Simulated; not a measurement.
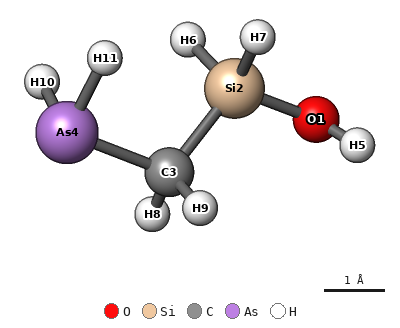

This is the input geometry for a relaxation of CH7AsOSi. A ball-and-stick model, seen at a tilt.

The start comes from PBE-D4/def2-SVP.

Theory: RKS PBE0-D4/def2-TZVP.

The input:
```yaml
crystal:
  periodic: [false, false, false]
  atoms:
    - {symbol: O, position_ang: [-1.244840, 2.023317, 0.640352]}
    - {symbol: Si, position_ang: [-0.074602, 0.809824, 0.561464]}
    - {symbol: C, position_ang: [-0.419793, -0.513594, -0.735117]}
    - {symbol: As, position_ang: [0.880233, -2.037990, -0.649256]}
    - {symbol: H, position_ang: [-1.269617, 2.624985, -0.123681]}
    - {symbol: H, position_ang: [-0.087842, 0.181088, 1.922425]}
    - {symbol: H, position_ang: [1.291650, 1.385391, 0.266914]}
    - {symbol: H, position_ang: [-1.432865, -0.949650, -0.611256]}
    - {symbol: H, position_ang: [-0.363103, -0.108630, -1.767520]}
    - {symbol: H, position_ang: [0.670607, -2.311247, 0.856011]}
    - {symbol: H, position_ang: [2.115673, -1.160394, -0.339838]}
basis:
  gaussian: {orbitals: def2-TZVP}
hamiltonian: {xc: pbe0, dispersion: d4}
relax: {f_tol: 0.005, max_steps: 150}
```

Launched with:
```bash
dft run in.yaml --threads 4 --pin off --events-out ev --progress --plain --max-ram 10444MiB
```

Predict the outcome.

Answer. The energy falls by 5.75 kJ/mol in 13 geometry steps. Largest force component: 0.69 eV/Å at the start, 0.0033 eV/Å at the end. The forces were under the threshold at step 6 (counted from 0), but the run went on from there. The largest move after the best rigid fit is that of H10, 0.13 Å. Largest moves by element: H 0.13 Å, O 0.06 Å, Si 0.04 Å, As 0.04 Å, C 0.02 Å. Some distances before and after: O1–Si2 1.688 → 1.652 Å, C3–As4 2.005 → 1.982 Å, Si2–C3 1.885 → 1.861 Å, Si2–H7 1.512 → 1.491 Å. Bond angles that change, for instance: Si2–O1–H5 115.2° → 117.9°.

History of the run:

| step | E − E(0), kJ/mol | largest force component, eV/Å |
| --- | --- | --- |
| 0 | 0.00 | 0.6906 |
| 1 | -4.68 | 0.4080 |
| 2 | -5.44 | 0.1246 |
| 3 | -5.59 | 0.0564 |
| 4 | -5.60 | 0.1923 |
| 5 | -5.71 | 0.0276 |
| 6 | -5.72 | 0.0041 |
| 7 | -5.73 | 0.0268 |
| 8 | -5.73 | 0.0338 |
| 9 | -5.74 | 0.0119 |
| 10 | -5.74 | 0.0126 |
| 11 | -5.74 | 0.0121 |
| 12 | -5.75 | 0.0070 |
| 13 | -5.75 | 0.0033 |

Final geometry:

```xyz
11

O    -1.2170    1.9981    0.5907
Si   -0.1050    0.7769    0.5649
C    -0.4352   -0.5225   -0.7255
As    0.8643   -2.0146   -0.6184
H    -1.1781    2.6536   -0.1061
H    -0.1766    0.1580    1.9098
H     1.2602    1.3233    0.3197
H    -1.4305   -0.9599   -0.6131
H    -0.3679   -0.1228   -1.7408
H     0.7504   -2.2119    0.8903
H     2.1010   -1.1352   -0.4510
```

After the run, drawn alike:

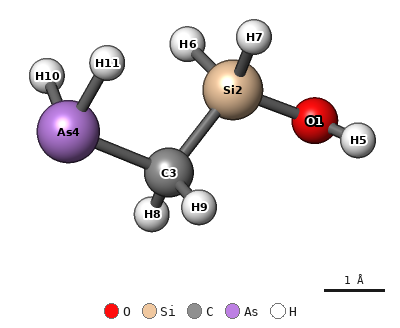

The PBE0-D4/def2-TZVP relaxation behind this (11 atoms in its input) took 44 s of wall time on 4 threads of Arm Neoverse V2. The host was shared with other jobs. The program was a development build.
